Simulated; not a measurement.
# Run report: AlBSi2H8S, geometry relaxation (part 2 of 2)

The same run, continued: AlBSi2H8S, SMILES B[SiH]([SiH3])[S][AlH2]; RKS revPBE/STO-3G. It belongs to a series of runs on one base structure; here: end point B relaxed.

Geometry of the input (Å):
```
B  -0.6221  -1.0843  1.6264
Si -0.2997  -1.0980  -0.2915
Si -1.7967  0.1777  -1.3085
S  -0.3270  -3.0180  -1.1704
Al -2.4088  -3.6059  -0.5840
H  -1.6010  -0.4177  2.0161
H  0.0630  -1.6065  2.3739
H  0.9898  -0.4712  -0.5216
H  -1.5705  0.2355  -2.7111
H  -3.1718  -0.3165  -1.0422
H  -1.7213  1.5654  -0.7356
H  -3.6441  -3.2154  -1.5328
H  -2.7112  -4.3222  0.8511
```

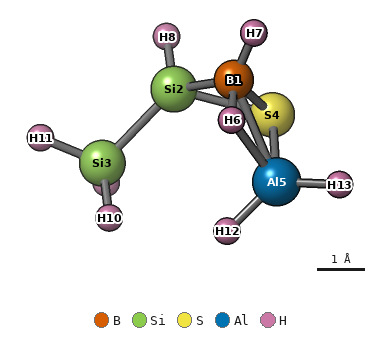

Figure 1. The geometry at step 23 of the log (ball-and-stick view, seen at a tilt; atoms are numbered from 1 in the order of the input).

### Trajectory as extended XYZ, continued
```
13
Properties=species:S:1:pos:R:3:forces:R:3 step=8 energy=-33596.97580
B    -0.7333   -1.2436    1.5454   -0.3184  -0.3355  -0.2279
Si   -0.3817   -0.9235   -0.3496   -0.0333   0.1443   0.1169
Si   -1.8070    0.4314   -1.4872   -0.0160   0.0168  -0.0694
S    -0.3543   -3.0550   -0.7344   -0.0036   0.1559   0.3676
Al   -2.3613   -3.6077   -0.2319   -0.2167  -0.1060   0.2661
H    -1.8378   -1.1922    2.0283    0.5393  -0.1903  -0.3332
H     0.1404   -1.6940    2.2036   -0.0870   0.1286   0.1081
H     0.9924   -0.5073   -0.6211    0.0427   0.0337  -0.0304
H    -1.5255    0.4951   -2.9186   -0.0123  -0.0236   0.0325
H    -3.2026    0.0384   -1.3187    0.0383  -0.0068  -0.0150
H    -1.6665    1.7805   -0.9489   -0.0216   0.0154  -0.0346
H    -3.4950   -3.1016   -1.1080    0.0325   0.0678   0.1299
H    -2.5890   -4.5974    0.9110    0.0561   0.0997  -0.3107
13
Properties=species:S:1:pos:R:3:forces:R:3 step=11 energy=-33597.89712
B    -0.7578   -1.4983    1.3750    0.5499  -1.3701  -0.7196
Si   -0.3754   -0.7629   -0.3604   -0.1584   0.5090   0.0844
Si   -1.8021    0.5065   -1.5813    0.0456  -0.0908  -0.0683
S    -0.3561   -2.9477   -0.3257    0.1731   0.4920   0.5579
Al   -2.3916   -3.5173    0.0298   -0.2488  -0.0686   0.2143
H    -1.8694   -1.7026    1.7523   -0.0440   0.0646  -0.1483
H     0.1386   -1.7205    2.1115   -0.2967   0.1858   0.1432
H     1.0164   -0.4064   -0.6339   -0.0260  -0.0077  -0.0481
H    -1.4852    0.5573   -3.0048   -0.0082  -0.0222  -0.0024
H    -3.1910    0.0896   -1.4325    0.0112  -0.0218  -0.0162
H    -1.6850    1.8590   -1.0488   -0.0300   0.0427  -0.0489
H    -3.4832   -2.8805   -0.8035    0.0009   0.1296   0.1325
H    -2.5793   -4.7531    0.8924    0.0314   0.1575  -0.0805
13
Properties=species:S:1:pos:R:3:forces:R:3 step=13 energy=-33598.33483
B    -0.7473   -1.7364    1.2815    0.4678   0.0810  -0.3068
Si   -0.3789   -0.7035   -0.3253   -0.0678  -0.0089   0.2068
Si   -1.8105    0.4955   -1.6065   -0.0480   0.0103   0.0058
S    -0.2842   -2.9114   -0.2876    0.1355  -0.0324  -0.2990
Al   -2.3562   -3.4193    0.1021   -0.1179   0.3343   0.3785
H    -1.8942   -1.8733    1.5966   -0.3844  -0.1739  -0.1054
H     0.0317   -1.7832    2.1572   -0.1153  -0.1420   0.0946
H     1.0100   -0.3632   -0.6338   -0.0224   0.0675   0.0669
H    -1.4887    0.5360   -3.0286    0.0406  -0.0669  -0.0149
H    -3.1920    0.0544   -1.4617    0.0103  -0.0254  -0.0226
H    -1.7349    1.8648   -1.1038   -0.0149  -0.0155  -0.0530
H    -3.4395   -2.6663   -0.6464    0.1217  -0.0345   0.0789
H    -2.5366   -4.6713    0.9262   -0.0052   0.0065  -0.0299
13
Properties=species:S:1:pos:R:3:forces:R:3 step=15 energy=-33598.50039
B    -0.7190   -1.8477    1.2022    0.0538   0.0240   0.0037
Si   -0.3791   -0.6686   -0.3018    0.1079  -0.1047   0.2557
Si   -1.8196    0.4794   -1.6242   -0.0007   0.0611   0.0048
S    -0.2694   -2.8811   -0.4438    0.0237   0.1445  -0.1809
Al   -2.3299   -3.2950    0.2032   -0.1635   0.1025   0.1600
H    -1.9228   -1.9967    1.4586    0.0214   0.0526   0.1167
H    -0.0374   -2.0377    2.1405   -0.0565   0.1018  -0.0595
H     0.9990   -0.1891   -0.4729   -0.1349  -0.1455  -0.0658
H    -1.4386    0.4341   -3.0335   -0.0020  -0.0228   0.0327
H    -3.1898   -0.0015   -1.5012    0.0202  -0.0060  -0.0221
H    -1.7981    1.8791   -1.2022    0.0119  -0.0691  -0.0380
H    -3.4221   -2.4959   -0.4741    0.0724  -0.1310  -0.0531
H    -2.4945   -4.5565    1.0191    0.0462  -0.0075  -0.1542
13
Properties=species:S:1:pos:R:3:forces:R:3 step=18 energy=-33598.52573
B    -0.7184   -1.8448    1.2161   -0.0188  -0.0131   0.0270
Si   -0.3908   -0.6487   -0.2676   -0.0132   0.0298  -0.0059
Si   -1.8149    0.4881   -1.6168    0.0014  -0.0061  -0.0090
S    -0.2986   -2.8449   -0.4616   -0.0210  -0.0096  -0.0104
Al   -2.3443   -3.2756    0.2252   -0.0143  -0.0281  -0.0234
H    -1.9182   -1.9910    1.5063    0.0213   0.0070   0.0078
H    -0.0213   -2.0275    2.1403    0.0079   0.0062   0.0004
H     0.9897   -0.2259   -0.4934    0.0162   0.0106   0.0069
H    -1.4117    0.3988   -3.0164    0.0017  -0.0060   0.0025
H    -3.1855    0.0072   -1.5074   -0.0020   0.0023  -0.0011
H    -1.7979    1.8967   -1.2378    0.0058   0.0001  -0.0053
H    -3.4496   -2.5181   -0.4708    0.0162  -0.0066   0.0254
H    -2.4597   -4.5913    0.9539   -0.0012   0.0136  -0.0149
13
Properties=species:S:1:pos:R:3:forces:R:3 step=20 energy=-33598.52658
B    -0.7175   -1.8472    1.2177   -0.0225  -0.0061   0.0174
Si   -0.3942   -0.6433   -0.2616   -0.0092   0.0151  -0.0051
Si   -1.8143    0.4882   -1.6193    0.0010  -0.0013   0.0013
S    -0.3031   -2.8393   -0.4664    0.0027  -0.0062  -0.0026
Al   -2.3456   -3.2770    0.2238   -0.0049  -0.0114  -0.0090
H    -1.9151   -1.9960    1.5118    0.0133   0.0009   0.0077
H    -0.0159   -2.0303    2.1386    0.0061   0.0009  -0.0070
H     0.9867   -0.2182   -0.4845    0.0066   0.0018   0.0022
H    -1.4087    0.3879   -3.0174    0.0018  -0.0061   0.0007
H    -3.1861    0.0108   -1.5089   -0.0014   0.0040  -0.0009
H    -1.7935    1.8992   -1.2499    0.0015   0.0024  -0.0067
H    -3.4555   -2.5147   -0.4572    0.0021   0.0051   0.0079
H    -2.4586   -4.5971    0.9433    0.0028   0.0010  -0.0059
13
Properties=species:S:1:pos:R:3:forces:R:3 step=23 energy=-33598.52774
B    -0.7194   -1.8546    1.2263    0.0136   0.0043  -0.0114
Si   -0.4104   -0.6302   -0.2415   -0.0071  -0.0017   0.0078
Si   -1.8176    0.4900   -1.6222   -0.0027   0.0020  -0.0091
S    -0.3030   -2.8243   -0.4707    0.0079   0.0027   0.0044
Al   -2.3426   -3.2799    0.2145   -0.0068   0.0034  -0.0066
H    -1.9084   -2.0257    1.5341   -0.0070   0.0055  -0.0023
H    -0.0019   -2.0354    2.1351   -0.0008  -0.0055   0.0080
H     0.9692   -0.1942   -0.4550   -0.0021  -0.0040   0.0004
H    -1.4205    0.3240   -3.0171   -0.0106   0.0021   0.0079
H    -3.2010    0.0523   -1.4891    0.0087   0.0055   0.0030
H    -1.7583    1.9141   -1.3095    0.0029  -0.0130  -0.0022
H    -3.4551   -2.4965   -0.4384    0.0032  -0.0085   0.0026
H    -2.4520   -4.6168    0.9033    0.0009   0.0072  -0.0026
13
Properties=species:S:1:pos:R:3:forces:R:3 step=25 energy=-33598.52850
B    -0.7243   -1.8552    1.2307    0.0153  -0.0013  -0.0053
Si   -0.4135   -0.6256   -0.2317   -0.0154   0.0054   0.0162
Si   -1.8223    0.4883   -1.6162   -0.0342   0.0346  -0.0445
S    -0.2874   -2.8184   -0.4648    0.0068   0.0115   0.0022
Al   -2.3324   -3.2838    0.1977   -0.0021   0.0048  -0.0067
H    -1.9139   -2.0374    1.5309   -0.0069   0.0048  -0.0095
H    -0.0111   -2.0325    2.1436   -0.0052  -0.0064   0.0102
H     0.9631   -0.1738   -0.4300   -0.0001  -0.0103  -0.0083
H    -1.4761    0.2523   -3.0169   -0.0229   0.0116   0.0563
H    -3.2186    0.1101   -1.4239    0.0609   0.0160  -0.0026
H    -1.7006    1.9226   -1.3632   -0.0005  -0.0685  -0.0114
H    -3.4385   -2.4995   -0.4654    0.0043  -0.0112   0.0065
H    -2.4456   -4.6241    0.8793   -0.0001   0.0089  -0.0030
13
Properties=species:S:1:pos:R:3:forces:R:3 step=27 energy=-33598.52974
B    -0.7312   -1.8521    1.2316   -0.0209  -0.0027   0.0131
Si   -0.4070   -0.6191   -0.2252   -0.0073  -0.0021   0.0054
Si   -1.8249    0.4868   -1.6066   -0.0253   0.0340  -0.0350
S    -0.2701   -2.8106   -0.4594    0.0149  -0.0024   0.0004
Al   -2.3194   -3.2897    0.1784    0.0032   0.0133   0.0115
H    -1.9299   -2.0278    1.5039    0.0141  -0.0077   0.0020
H    -0.0403   -2.0355    2.1613   -0.0037   0.0067  -0.0214
H     0.9684   -0.1614   -0.4182   -0.0013  -0.0070  -0.0042
H    -1.5466    0.1902   -3.0112   -0.0135   0.0090   0.0658
H    -3.2235    0.1653   -1.3427    0.0521   0.0176  -0.0104
H    -1.6420    1.9228   -1.4092   -0.0114  -0.0544  -0.0165
H    -3.4249   -2.5215   -0.5027   -0.0004   0.0029  -0.0072
H    -2.4299   -4.6245    0.8700   -0.0004  -0.0071  -0.0036
13
Properties=species:S:1:pos:R:3:forces:R:3 step=30 energy=-33598.53173
B    -0.7382   -1.8546    1.2407    0.0005  -0.0054  -0.0060
Si   -0.4173   -0.6088   -0.2055   -0.0086   0.0019   0.0106
Si   -1.8339    0.4848   -1.5987   -0.0057   0.0159  -0.0204
S    -0.2475   -2.7970   -0.4511   -0.0018   0.0072   0.0024
Al   -2.3034   -3.2918    0.1533    0.0007  -0.0017  -0.0029
H    -1.9338   -2.0549    1.5069   -0.0001   0.0034  -0.0020
H    -0.0483   -2.0306    2.1714    0.0014  -0.0043   0.0087
H     0.9539   -0.1321   -0.3804   -0.0002  -0.0032  -0.0054
H    -1.6320    0.0811   -2.9882   -0.0118   0.0132   0.0323
H    -3.2348    0.2621   -1.2604    0.0319   0.0085  -0.0044
H    -1.5645    1.9169   -1.5053   -0.0113  -0.0377  -0.0111
H    -3.3992   -2.5137   -0.5332    0.0039  -0.0009  -0.0013
H    -2.4223   -4.6385    0.8205    0.0011   0.0031  -0.0006
13
Properties=species:S:1:pos:R:3:forces:R:3 step=32 energy=-33598.53266
B    -0.7436   -1.8581    1.2481    0.0062  -0.0033  -0.0022
Si   -0.4219   -0.5969   -0.1849   -0.0189  -0.0095   0.0260
Si   -1.8430    0.4810   -1.5867   -0.0231   0.0566  -0.0857
S    -0.2266   -2.7816   -0.4459   -0.0037   0.0067   0.0072
Al   -2.2873   -3.2937    0.1260    0.0058   0.0050   0.0058
H    -1.9391   -2.0729    1.5020   -0.0029   0.0007  -0.0081
H    -0.0605   -2.0336    2.1842   -0.0018  -0.0064   0.0042
H     0.9463   -0.1055   -0.3432   -0.0087   0.0043  -0.0130
H    -1.7203   -0.0228   -2.9549   -0.0181   0.0338   0.0761
H    -3.2417    0.3614   -1.1847    0.0830  -0.0054  -0.0014
H    -1.4969    1.9016   -1.6026   -0.0200  -0.0842  -0.0023
H    -3.3750   -2.5086   -0.5655    0.0009  -0.0008  -0.0031
H    -2.4117   -4.6475    0.7779    0.0014   0.0025  -0.0034
13
Properties=species:S:1:pos:R:3:forces:R:3 step=35 energy=-33598.53435
B    -0.7535   -1.8579    1.2579   -0.0107  -0.0032  -0.0064
Si   -0.4216   -0.5836   -0.1621    0.0112  -0.0006  -0.0075
Si   -1.8494    0.4744   -1.5734   -0.0610   0.0287  -0.0578
S    -0.1940   -2.7640   -0.4310    0.0022   0.0037   0.0044
Al   -2.2637   -3.2920    0.0886   -0.0062  -0.0030  -0.0029
H    -1.9546   -2.0829    1.4803    0.0101  -0.0003   0.0022
H    -0.0931   -2.0371    2.2099   -0.0016   0.0045  -0.0099
H     0.9405   -0.0724   -0.3074    0.0013   0.0019   0.0080
H    -1.8608   -0.1434   -2.9008   -0.0004   0.0457   0.1022
H    -3.2180    0.4766   -1.0616    0.0840   0.0120  -0.0447
H    -1.4189    1.8634   -1.7295   -0.0311  -0.0898   0.0078
H    -3.3364   -2.5062   -0.6257    0.0026   0.0018   0.0028
H    -2.3977   -4.6520    0.7248   -0.0004  -0.0015   0.0015
13
Properties=species:S:1:pos:R:3:forces:R:3 step=37 energy=-33598.53511
B    -0.7543   -1.8577    1.2572   -0.0079  -0.0030  -0.0023
Si   -0.4214   -0.5835   -0.1623   -0.0017   0.0000   0.0016
Si   -1.8508    0.4741   -1.5720   -0.0050  -0.0133   0.0011
S    -0.1926   -2.7637   -0.4307    0.0056   0.0018  -0.0005
Al   -2.2625   -3.2926    0.0870   -0.0037   0.0003  -0.0027
H    -1.9555   -2.0831    1.4784    0.0080  -0.0002   0.0034
H    -0.0950   -2.0368    2.2097    0.0000   0.0036  -0.0060
H     0.9401   -0.0702   -0.3050    0.0038   0.0016   0.0042
H    -1.8679   -0.1478   -2.8927   -0.0010   0.0036   0.0082
H    -3.2154    0.4860   -1.0600    0.0050   0.0053  -0.0056
H    -1.4160    1.8566   -1.7348   -0.0006   0.0020  -0.0035
H    -3.3338   -2.5059   -0.6284   -0.0004  -0.0001   0.0020
H    -2.3962   -4.6524    0.7236   -0.0020  -0.0016   0.0001
```

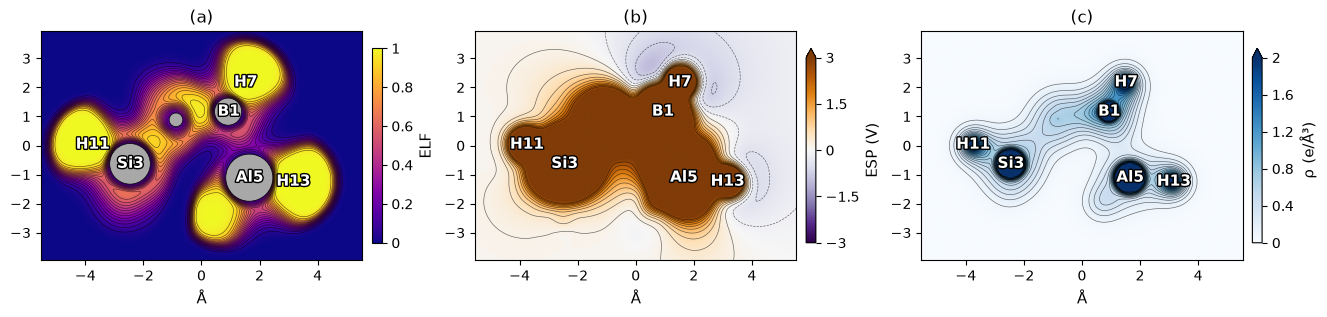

Figure 2. (a) electron localisation function; (b) molecular electrostatic potential; (c) total electron density on the plane of atoms Al5, B1 and H7. Grey discs, where drawn, cover atomic cores. Atoms in the plane: B, Si, Al and H. Al–B (2.39 Å): ρ at the midpoint is about 0.27 e/Å³; the ELF peaks at about 0.55 in the valence shell of B, 0.8 Å from its nucleus, and is about 0.35 at the midpoint.

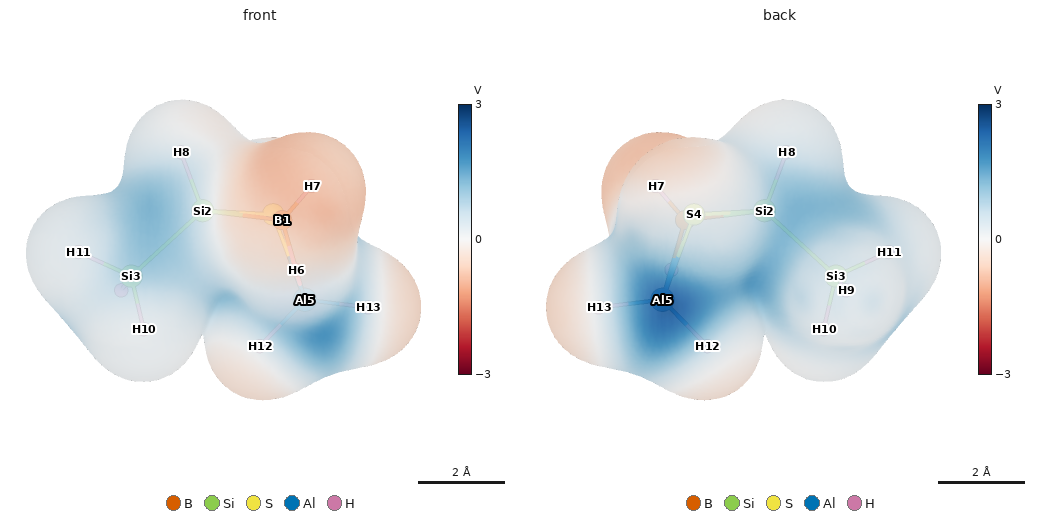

Figure 3. The electrostatic potential painted on the density surface at 0.002 e/bohr³, seen at a tilt and from behind; the colour scale runs from red (negative) to blue (positive).

### Summary

| quantity | value |
| --- | --- |
| outcome | converged |
| total energy | −33598.5351 eV |
| mean-field energy | −33598.5351 eV |
| largest force (length of the vector) at the end | 0.014 eV/Å |
| wall time | 2.3 min |
| peak memory | 0.16 GiB |

Hardware used: one thread of Arm Neoverse V1. The host was shared, and the program was a development build.
